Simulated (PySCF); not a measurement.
C4H12Cl2S2Zn (ZnCl2(SMe2)2)

Input file:

```
{"job": {"kind": "uv", "xc": "B3LYP", "basis": "def2-SVPD", "ip": false, "nstates": 15}, "charge": 0, "multiplicity": 1}
Zn     0.478516    -0.086475     0.407864
Cl     0.187055     0.101721     2.583733
Cl     2.333984    -0.442030    -0.737256
S     -0.305637     2.072311    -0.470804
C      1.141533     2.891593     0.241882
C     -1.577429     2.493278     0.740327
H      1.237301     2.610326     1.301065
H      1.058818     3.980618     0.124376
H      2.010046     2.509304    -0.312904
H     -1.311025     2.060774     1.716684
H     -1.692430     3.584567     0.795230
H     -2.516062     2.048835     0.382225
S     -0.958276    -1.946875    -0.313430
C      0.116731    -3.126339     0.540942
C     -0.410170    -2.157283    -2.021758
H      1.161871    -2.946367     0.248341
H     -0.190322    -4.155824     0.310990
H      0.000257    -2.924976     1.614948
H      0.655583    -1.893767    -2.098850
H     -0.600463    -3.189228    -2.348339
H     -1.006632    -1.468183    -2.634835
```

Launched as:

```sh
OMP_NUM_THREADS=2 python probes_run.py task.json out
```

Geometry: PBE0-D3(BJ)/def2-SVP.

These are results of B3LYP/def2-SVPD, SCF density, gas phase (PySCF 2.14.0), not measurements.

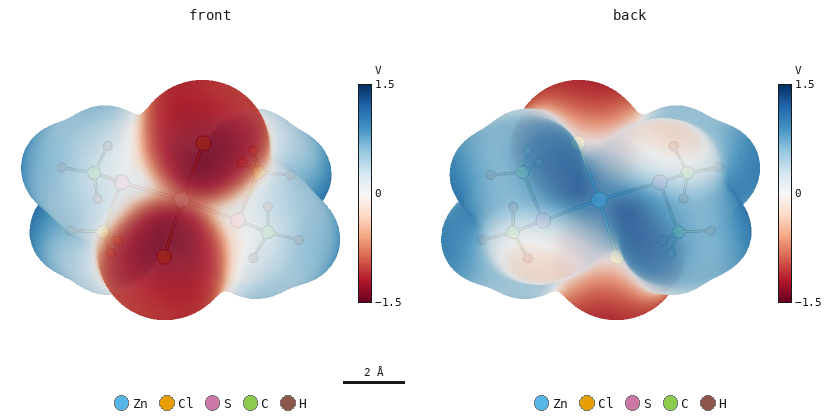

Figure 1. The electrostatic potential painted on the density surface at 0.001 e/bohr³, seen from the front and from behind; the colour scale runs from red (negative) to blue (positive).

Q: Which sites attract a positive test charge, and which a negative one?

A: A positive charge is drawn to the negative regions and a negative charge to the positive ones. The most negative region (about −1.4 V, or −32 kcal/mol for a unit charge) lies over Cl2 and Cl3, the most positive (about +1.1 V, or +25 kcal/mol for a unit charge) over the H and S atoms.

Q: What dipole moment does the calculation give?

A: Its dipole moment is 4.59 D.

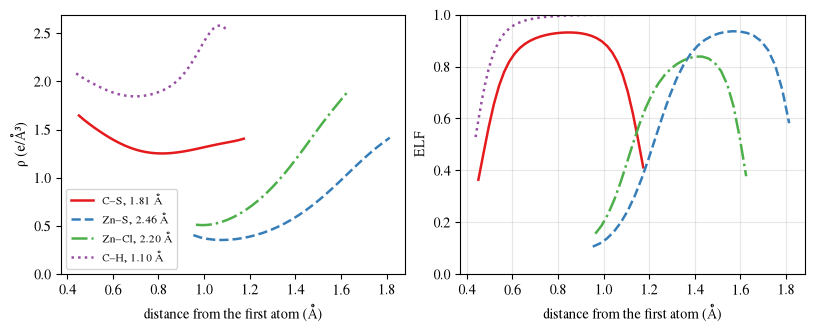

Figure 2. Electron density and electron localisation function along straight lines between neighbouring atoms. The curves leave out the atomic cores.

Q: Compare the contacts.

A: C–S (1.81 Å): ρ is about 1.3 e/Å³ halfway; the ELF peaks at about 0.95 between the atoms; a shared electron pair.
Zn–S (2.46 Å): ρ is about 0.41 e/Å³ halfway, with its minimum of 0.35 e/Å³ about 1.1 Å from Zn; the ELF peaks at about 0.95 in the valence shell of S, 0.9 Å from its nucleus, and is about 0.55 at the midpoint.
Zn–Cl (2.20 Å): ρ is about 0.56 e/Å³ halfway; the ELF peaks at about 0.85 in the valence shell of Cl, 0.8 Å from its nucleus, and is about 0.45 at the midpoint.
C–H (1.10 Å): the density is about 1.9 e/Å³ at the midpoint; the ELF climbs to about 1 towards the hydrogen, as it does in any bond to H (a covalent bond by its length).

The TDDFT B3LYP/def2-SVPD run behind this (21 atoms in its input) took 77 s of wall time on 2 threads of Intel Xeon 6975P-C, with a peak memory of 2 GiB. The host was shared with other jobs, which can slow a run.
